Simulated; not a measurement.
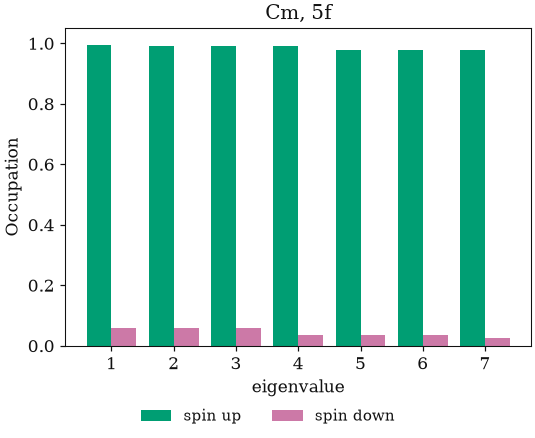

Eigenvalues of the local occupation matrix of the f shell (Löwdin-orthogonalised atomic projectors).

Input of the run:

```
crystal:
  lattice:
    - [4.147896694, 0.0, 0.0]
    - [0.0, 4.147896694, 0.0]
    - [0.0, 0.0, 4.147896694]
  atoms:
    - { symbol: Cm, position: [0.0, 0.0, 0.0], spin: 0.5 }
    - { symbol: Si, position: [0.0, 0.5, 0.5] }
    - { symbol: Si, position: [0.5, 0.5, 0.0] }
    - { symbol: Si, position: [0.5, 0.0, 0.5] }
basis:
  ecutwfc: 420
  ecutrho_ratio: 4
kpoints:
  mp_grid: { grid: [4, 4, 4] }
hamiltonian:
  xc: pbe
  hubbard: { sites: [{ species: Cm, l: f, u_eff: 2.0 }] }
scf:
  occupations: { method: gaussian, width: 0.05 }
output:
  forces: true
  stress: true
  eigenvalues: true
  populations: true
  hubbard: { sites: [{ species: Cm, l: f }] }
magnetization:
  spin_polarized: true
```

Launched with:
```bash
dft run input.yaml --threads 2 --pin off --max-ram 3072MiB --backend cpu --events-out ev --progress --plain --runs-dir out
```

> How many states of the shell are filled, counting eigenvalues over 0.6?

Counting eigenvalues over 0.6 as filled, Cm has 7 filled f states (f⁷), 7 up and 0 down; the eigenvalues sum to 7.2. The small eigenvalues come from mixing with neighbours' orbitals.

The run may have settled in a state above the lowest, so this need not be the ground state. The structure was built from a prototype or by substitution, so it need not be a known phase. The k mesh is coarse for this system. Spin-orbit coupling is left out, which matters for Cm.

Cost: a run of the PBE+U single point behind this (4 atoms in its input) took 3.1 s of wall time on 2 threads of Arm Neoverse V1, with a peak memory of 0.39 GiB. The host was shared, so the time is rough. The program was a development build.
